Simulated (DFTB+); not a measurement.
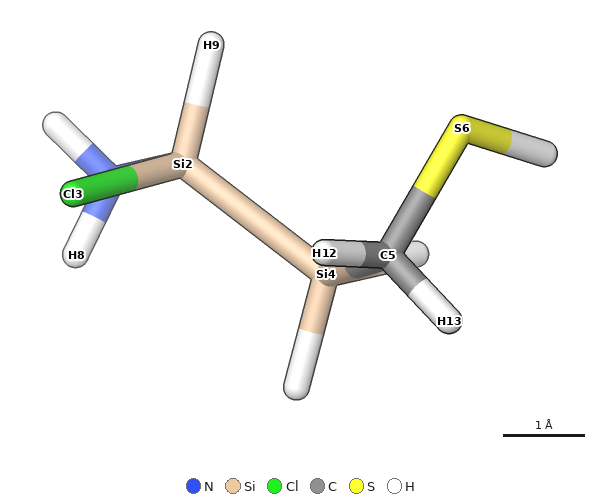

Figure 1. The structure as given in the input (stick view, seen at a tilt; atoms are numbered from 1 in the order of the input).

## Single-point calculation of CH₈ClNSSi₂

System: CH₈ClNSSi₂.
Method: GFN2-xTB, R-SCC, dispersion built in, COSMO solvent n-hexane (DFTB+ 25.1).

The geometry: force field.

## The program's output
```
|  DFTB+ development version (commit: a23bfb2)

Reading input file 'dftb_in.hsd'
Parser version: 14

--------------------------------------------------------------------------------

Processed input in HSD format written to 'dftb_pin.hsd'

Starting initialization...
--------------------------------------------------------------------------------
OpenMP threads:              1
Chosen random seed:          245919655
Current stacksize:           unlimited
Mode:                        Static calculation
Self consistent charges:     Yes
SCC-tolerance:                 0.100000E-04
Max. scc iterations:                    100
Shell resolved Hubbard:      Yes
Spin polarisation:           No
Nr. of up electrons:            19.000000
Nr. of down electrons:          19.000000
Periodic boundaries:         No
Electronic solver:           Relatively robust
Mixer:                       Broyden mixer
Mixing parameter:                  0.200000
Nr. of chrg. vec. in memory:            100
Max. SCC-cycles:                        100
tblite library version:      0.3.0
-> parametrization:          GFN2-xTB
-> repulsion:                Yes
-> dispersion:               Yes
-> halogen bonding:          No
-> electrostatics:           Yes
   -> isotropic:             Yes
   -> anisotropic:           Yes
   -> third-order:           Yes
Electronic temperature:              0.950045E-03 H      0.258520E-01 eV
Initial charges:             Set automatically (system chrg:   0.000E+00)
Included shells:             N:  s, p
                            Si:  s, p, d
                            Cl:  s, p, d
                             C:  s, p
                             S:  s, p, d
                             H:  s
Solvation:                   conductor like screening model
Dielectric constant:           1.880000E+00
Free energy shift:             0.000000E+00 H      0.000000E+00 eV
Grid points:                   2.716000E+03 total           194 per atom
Solver:                      domain decomposition
SASA model:                  No
Solvated fields rescaled:    Yes
Extra options:
                             Mulliken analysis

--------------------------------------------------------------------------------

***  Geometry step: 0

 iSCC Total electronic   Diff electronic      SCC error
    1   -0.20315286E+02    0.00000000E+00    0.11679312E+01
    2   -0.20509886E+02   -0.20315286E+02    0.75257343E+00
    3   -0.20555460E+02   -0.19460033E+00    0.32975474E+00
    4   -0.20553513E+02   -0.45573737E-01    0.34903386E+00
    5   -0.20551240E+02    0.19475056E-02    0.20249508E+00
    6   -0.20557373E+02    0.22726482E-02    0.10747665E+00
    7   -0.20559448E+02   -0.61328421E-02    0.62015206E-01
    8   -0.20559753E+02   -0.20753076E-02    0.27890298E-01
    9   -0.20559978E+02   -0.30511050E-03    0.16745871E-01
   10   -0.20560197E+02   -0.22438234E-03    0.71849634E-02
   11   -0.20560284E+02   -0.21966595E-03    0.54352302E-02
   12   -0.20560293E+02   -0.87243886E-04    0.41709528E-02
   13   -0.20560297E+02   -0.87871196E-05    0.31312809E-02
   14   -0.20560299E+02   -0.38279367E-05    0.13503147E-02
   15   -0.20560304E+02   -0.17787214E-05    0.10708224E-02
   16   -0.20560328E+02   -0.48597020E-05    0.37131852E-03
   17   -0.20560327E+02   -0.24556601E-04    0.27108239E-03
   18   -0.20560327E+02    0.11209146E-05    0.16875185E-03
   19   -0.20560326E+02    0.38363366E-06    0.65808478E-04
   20   -0.20560326E+02    0.10215804E-05    0.36434873E-04
   21   -0.20560326E+02   -0.18173861E-06    0.12837302E-04
   22   -0.20560326E+02   -0.32481413E-06    0.38796843E-05

Total Energy:                      -20.4229585438 H         -555.7370 eV
Extrapolated to 0K:                -20.4229585438 H         -555.7370 eV
Total Mermin free energy:          -20.4229585438 H         -555.7370 eV
Force related energy:              -20.4229585438 H         -555.7370 eV

Cavity information written to dftbp.cosmo

--------------------------------------------------------------------------------
--------------------------------------------------------------------------------
SCC                                    +       0.58 ( 99.0%)       0.60 ( 99.0%)
--------------------------------------------------------------------------------
Missing                                +       0.01 (  1.0%)       0.01 (  1.0%)
Total                                  =       0.59 (100.0%)       0.61 (100.0%)
--------------------------------------------------------------------------------
```

## File detailed.out
```
Fermi distribution function

Calculation with static geometry

********************************************************************************
 iSCC Total electronic   Diff electronic      SCC error
   22   -0.20560326E+02   -0.32481413E-06    0.38796843E-05
********************************************************************************

 Total charge:    -0.00000000

 Atomic gross charges (e)
 Atom           Charge
    1      -0.44024680
    2       0.48171969
    3      -0.35573137
    4       0.42152087
    5      -0.09528477
    6      -0.32436402
    7       0.17586516
    8       0.16905209
    9      -0.07452968
   10      -0.07534238
   11      -0.11195065
   12       0.03433895
   13       0.03144782
   14       0.16350509

Nr. of electrons (up):     38.00000000
Atom populations (up)
 Atom       Population
    1       5.44024680
    2       3.51828031
    3       7.35573137
    4       3.57847913
    5       4.09528477
    6       6.32436402
    7       0.82413484
    8       0.83094791
    9       1.07452968
   10       1.07534238
   11       1.11195065
   12       0.96566105
   13       0.96855218
   14       0.83649491

l-shell populations (up)
 Atom Sh.   l       Population
    1   1   0       1.38336986
    1   2   1       4.05687694
    2   1   0       1.35957389
    2   2   1       1.78910522
    2   3   2       0.36960121
    3   1   0       1.98234768
    3   2   1       5.36924886
    3   3   2       0.00413483
    4   1   0       1.41695713
    4   2   1       1.97296514
    4   3   2       0.18855686
    5   1   0       1.10289661
    5   2   1       2.99238816
    6   1   0       1.95477947
    6   2   1       4.32502210
    6   3   2       0.04456245
    7   1   0       0.82413484
    8   1   0       0.83094791
    9   1   0       1.07452968
   10   1   0       1.07534238
   11   1   0       1.11195065
   12   1   0       0.96566105
   13   1   0       0.96855218
   14   1   0       0.83649491

Orbital populations (up)
 Atom Sh.   l   m       Population  Label
    1   1   0   0       1.38336986  s
    1   2   1  -1       1.36755187  p_y
    1   2   1   0       1.16997285  p_z
    1   2   1   1       1.51935222  p_x
    2   1   0   0       1.35957389  s
    2   2   1  -1       0.59341050  p_y
    2   2   1   0       0.66811763  p_z
    2   2   1   1       0.52757709  p_x
    2   3   2  -2       0.11356193  d_xy
    2   3   2  -1       0.06497040  d_yz
    2   3   2   0       0.03177479  d_z2
    2   3   2   1       0.06129840  d_xz
    2   3   2   2       0.09799570  d_x2-y2
    3   1   0   0       1.98234768  s
    3   2   1  -1       1.87267411  p_y
    3   2   1   0       1.88667809  p_z
    3   2   1   1       1.60989666  p_x
    3   3   2  -2       0.00127888  d_xy
    3   3   2  -1       0.00017804  d_yz
    3   3   2   0       0.00017726  d_z2
    3   3   2   1       0.00159160  d_xz
    3   3   2   2       0.00090906  d_x2-y2
    4   1   0   0       1.41695713  s
    4   2   1  -1       0.65299242  p_y
    4   2   1   0       0.66082595  p_z
    4   2   1   1       0.65914677  p_x
    4   3   2  -2       0.10234177  d_xy
    4   3   2  -1       0.01006611  d_yz
    4   3   2   0       0.00262620  d_z2
    4   3   2   1       0.03327098  d_xz
    4   3   2   2       0.04025179  d_x2-y2
    5   1   0   0       1.10289661  s
    5   2   1  -1       1.10338984  p_y
    5   2   1   0       0.88633213  p_z
    5   2   1   1       1.00266619  p_x
    6   1   0   0       1.95477947  s
    6   2   1  -1       1.92377852  p_y
    6   2   1   0       1.26739939  p_z
    6   2   1   1       1.13384419  p_x
    6   3   2  -2       0.01443887  d_xy
    6   3   2  -1       0.00604505  d_yz
    6   3   2   0       0.00760751  d_z2
    6   3   2   1       0.01364462  d_xz
    6   3   2   2       0.00282641  d_x2-y2
    7   1   0   0       0.82413484  s
    8   1   0   0       0.83094791  s
    9   1   0   0       1.07452968  s
   10   1   0   0       1.07534238  s
   11   1   0   0       1.11195065  s
   12   1   0   0       0.96566105  s
   13   1   0   0       0.96855218  s
   14   1   0   0       0.83649491  s

Fermi level:                        -0.2967152233 H           -8.0740 eV
Band energy:                       -20.4087701445 H         -555.3509 eV
TS:                                  0.0000000000 H            0.0000 eV
Band free energy (E-TS):           -20.4087701445 H         -555.3509 eV
Extrapolated E(0K):                -20.4087701445 H         -555.3509 eV
Input / Output electrons (q):     38.0000000000     38.0000000000

Energy H0:                         -20.6140100147 H         -560.9358 eV
Energy SCC:                          0.0601475918 H            1.6367 eV
Solvation energy:                   -0.0064636950 H           -0.1759 eV
Total Electronic energy:           -20.5603261180 H         -559.4749 eV
Repulsive energy:                    0.1493662044 H            4.0645 eV
Total energy:                      -20.4229585438 H         -555.7370 eV
Extrapolated to 0:                 -20.4229585438 H         -555.7370 eV
Total Mermin free energy:          -20.4229585438 H         -555.7370 eV
Force related energy:              -20.4229585438 H         -555.7370 eV

Non-constrained calculation

SCC converged

Dipole moment:   -0.23973848   -0.48945881   -0.97841269 au
Dipole moment:   -0.60935449   -1.24408031   -2.48687720 Debye
```

## File band.out
```
 KPT            1  SPIN            1  KWEIGHT    1.0000000000000000
     1    -28.8896  2.00000
     2    -21.2215  2.00000
     3    -19.4938  2.00000
     4    -18.3286  2.00000
     5    -15.8642  2.00000
     6    -15.5297  2.00000
     7    -14.1426  2.00000
     8    -13.9569  2.00000
     9    -13.1565  2.00000
    10    -12.9048  2.00000
    11    -12.7663  2.00000
    12    -12.3617  2.00000
    13    -12.1579  2.00000
    14    -11.8922  2.00000
    15    -11.8514  2.00000
    16    -11.6983  2.00000
    17    -10.9553  2.00000
    18    -10.4506  2.00000
    19    -10.0535  2.00000
    20     -6.0946  0.00000
    21     -5.7436  0.00000
    22     -5.4242  0.00000
    23     -4.9037  0.00000
    24     -4.2534  0.00000
    25     -3.8683  0.00000
    26     -3.5441  0.00000
    27     -3.1846  0.00000
    28     -2.1522  0.00000
    29     -1.4499  0.00000
    30     -0.5115  0.00000
    31     -0.2769  0.00000
    32     -0.2396  0.00000
    33      0.1696  0.00000
    34      0.2471  0.00000
    35      0.3714  0.00000
    36      0.5995  0.00000
    37      0.6082  0.00000
    38      1.0580  0.00000
    39      1.7953  0.00000
    40      2.4959  0.00000
    41      3.1458  0.00000
    42      4.7178  0.00000
    43      5.5580  0.00000
    44      6.5016  0.00000
    45      6.7690  0.00000
    46     12.0238  0.00000
    47     13.5503  0.00000
    48     16.6643  0.00000
    49     17.3797  0.00000
    50     19.8174  0.00000
    51     21.2600  0.00000
    52     25.1914  0.00000
```

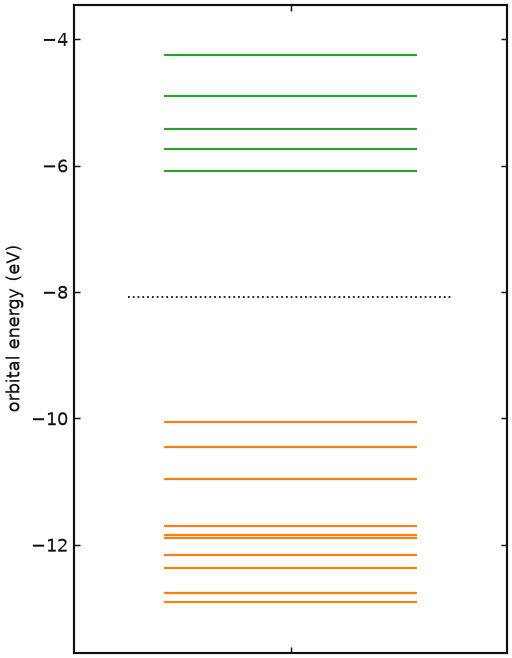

Figure 2. Orbital energies near the frontier; the dotted line parts filled from empty levels, and levels within 0.02 eV of each other stand side by side. Highest filled −10.05 eV, lowest empty −6.09 eV, 3.96 eV apart.

This output came from the following input.

## The input (dftb_in.hsd)
```
Geometry {
  TypeNames {
    "N" "Si" "Cl" "C" "S" "H"
  }
  TypesAndCoordinates [Angstrom] {
    1 1.018600 -2.731100 -0.070500
    2 0.895000 -1.055800 0.403800
    3 2.726100 -0.275500 0.033100
    2 -0.641300 0.201300 -0.691500
    4 -0.596000 1.950300 -0.183900
    5 -1.275400 2.189000 1.502100
    6 1.671600 -3.163700 0.514500
    6 1.396200 -2.718400 -1.029100
    6 0.714200 -1.053000 1.913600
    6 -0.478100 0.100800 -2.134500
    6 -2.099900 -0.340900 -0.428500
    6 0.455900 2.321000 -0.156600
    6 -1.217500 2.625800 -0.860100
    6 -2.582500 1.921000 1.216600
  }
}

Hamiltonian = xTB {
  Method = "GFN2-xTB"
  Solvation = Cosmo {
    Solvent = fromName {
      "n-hexane"
    }
    RadiiScaling {
      N = 1.1
      Si = 1.1
      Cl = 1.1
      C = 1.1
      S = 1.1
      H = 1.1
    }
    AngularGrid = 194
    FreeEnergyShift [kcal/mol] = 0.0
    Solver = DomainDecomposition {
      MaxMoment = 10
      Accuracy = 1e-08
    }
  }
}

Options {
  WriteResultsTag = Yes
}

InputVersion = 25.1
```

Launched with:
```bash
dftb+ > output.log
```

## Results in brief

| quantity | value |
| --- | --- |
| outcome | converged |
| total energy | −20.422959 hartree |
| solvation energy | −0.006464 hartree |
| basis functions | 52 |
| HOMO | −10.05 eV |
| LUMO | −6.09 eV |
| dipole moment | 2.85 D |
| hardware | 1 thread of AMD EPYC (Zen 5), 32 GiB of memory available, shared host |
| wall time | 0.64 s |
| peak memory | 0.072 GiB |

Settings chosen away from the usual ones: angular_grid.
